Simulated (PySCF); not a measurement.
**Run report: BH$_{3}$O$_{3}$, NMR shielding calculation**

- system: BH$_{3}$O$_{3}$, SMILES OB(O)O
- method: GIAO PBE0/pcSseg-1 NMR shielding, non-relativistic, gas phase (PySCF 2.14.0)

The geometry comes from this level: GFN2-xTB, MD frame at 10500 fs, 250 K. Figures and captions count atoms from 1; the log counts them from 0 in places.

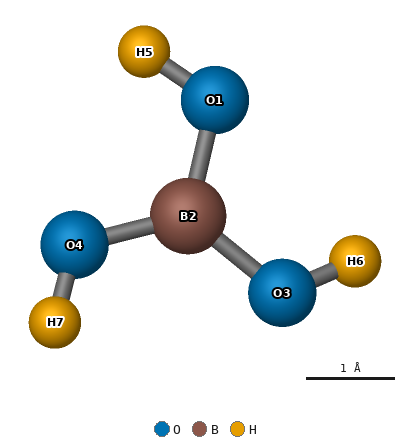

The input geometry (ball-and-stick view, seen at a tilt; atoms are numbered from 1 in the order of the input). Bond lengths as drawn: B–O 1.35 to 1.39 Å and H–O 0.96 to 0.99 Å.

**The input**
```
{"job": {"kind": "nmr", "xc": "PBE0", "basis": "pcSseg-1", "pop": false}, "charge": 0, "multiplicity": 1}
O     -2.716358     1.732239     4.016925
B     -3.974879     2.177184     3.678519
O     -4.530389     3.133259     4.527000
O     -4.557433     1.638430     2.586896
H     -2.424352     0.988336     3.436330
H     -4.089582     3.241719     5.385079
H     -5.360248     2.036605     2.245981
```

The first line tells a small driver script what to run in PySCF; the rest is the geometry in Å.

Launch command:
```bash
OMP_NUM_THREADS=1 python <driver script> task.json out
```

**Output**
```
coarse grid: 6208 points
cycle   1  E = -251.9732646295  dE =  5.457e-01  |g| = 9.916e-01  |ddm| = 2.168e+00
cycle   2  E = -251.8558665160  dE =  1.174e-01  |g| = 1.303e+00  |ddm| = 1.122e+00
cycle   3  E = -252.1440418376  dE = -2.882e-01  |g| = 4.499e-02  |ddm| = 6.436e-01
cycle   4  E = -252.1443433579  dE = -3.015e-04  |g| = 2.272e-02  |ddm| = 3.645e-02
cycle   5  E = -252.1444243095  dE = -8.095e-05  |g| = 8.094e-03  |ddm| = 1.448e-02
cycle   6  E = -252.1444349484  dE = -1.064e-05  |g| = 1.530e-03  |ddm| = 4.511e-03
cycle   7  E = -252.1444353948  dE = -4.464e-07  |g| = 1.501e-04  |ddm| = 1.026e-03
final grid: 60952 points
cycle   8  E = -252.1937893936  dE = -2.330e-05  |g| = 6.423e-03  |ddm| = 1.093e-02
cycle   9  E = -252.1937847079  dE =  4.686e-06  |g| = 8.344e-03  |ddm| = 6.418e-03
cycle  10  E = -252.1937960002  dE = -1.129e-05  |g| = 2.224e-04  |ddm| = 3.692e-03
cycle  11  E = -252.1937960082  dE = -7.949e-09  |g| = 1.143e-04  |ddm| = 2.273e-04
cycle  12  E = -252.1937960105  dE = -2.341e-09  |g| = 3.650e-05  |ddm| = 7.735e-05
cycle  13  E = -252.1937960108  dE = -2.149e-10  |g| = 9.071e-06  |ddm| = 2.198e-05
```

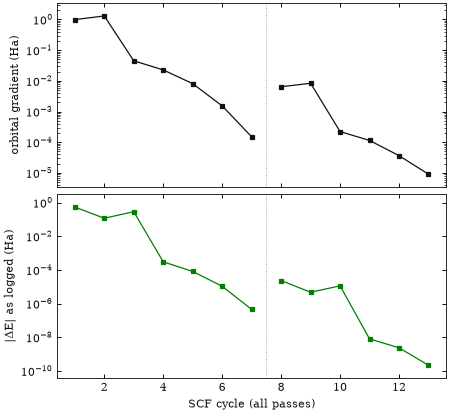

Convergence of the self-consistent field: orbital gradient and size of the energy change against the SCF cycle. The dotted line marks the change from a coarse to the final integration grid. The first 7 cycles use a coarse grid, the final grid takes over at cycle 8, and the field converges after 13 cycles in all.

```
converged SCF energy = -252.1937960108

GIAO shielding tensors (ppm)
atom      isotropic    diamagn.    paramagn.     s11        s22        s33       span
  0 O      240.196     397.379    -157.183    173.774    254.326    292.488    118.713
  1 B       81.569     197.971    -116.402     76.689     80.892     87.127     10.437
  2 O      255.949     376.558    -120.609    190.673    275.752    301.423    110.750
  3 O      265.238     393.495    -128.257    201.612    287.033    307.069    105.457
  4 H       27.729      37.905     -10.176     21.414     24.236     37.536     16.122
  5 H       27.880      28.343      -0.463     21.438     23.937     38.264     16.826
  6 H       28.310      26.218       2.092     21.519     23.210     40.200     18.680
```

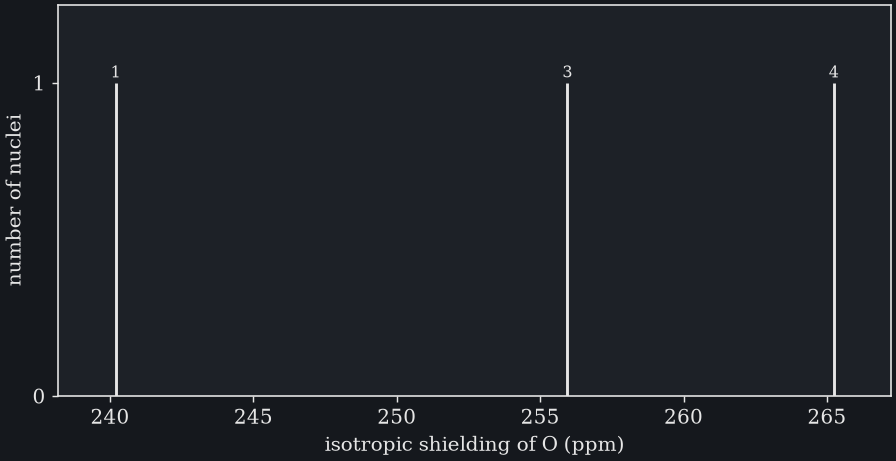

Isotropic shieldings of the oxygen nuclei in this fixed geometry, labelled by atom number; shielding grows to the right, so chemical shift grows to the left. The least shielded is O1 (240.2 ppm), the most shielded O4 (265.2 ppm).

**Key numbers**

| quantity | value |
| --- | --- |
| outcome | converged |
| total energy | −252.193796 hartree |
| HOMO | −8.99 eV |
| LUMO | 1.09 eV |
| dipole moment | 0.66 D |
| isotropic shielding, O | 240.2 to 265.2 ppm |
| isotropic shielding, B | 81.6 ppm |
| isotropic shielding, H | 27.7 to 28.3 ppm |
| hardware | 1 CPU thread, shared host |
| wall time | 3.3 s |
| peak memory | 0.39 GiB |

Hardware used: one thread of Intel Xeon at 2.8 GHz. The machine was shared with other jobs.
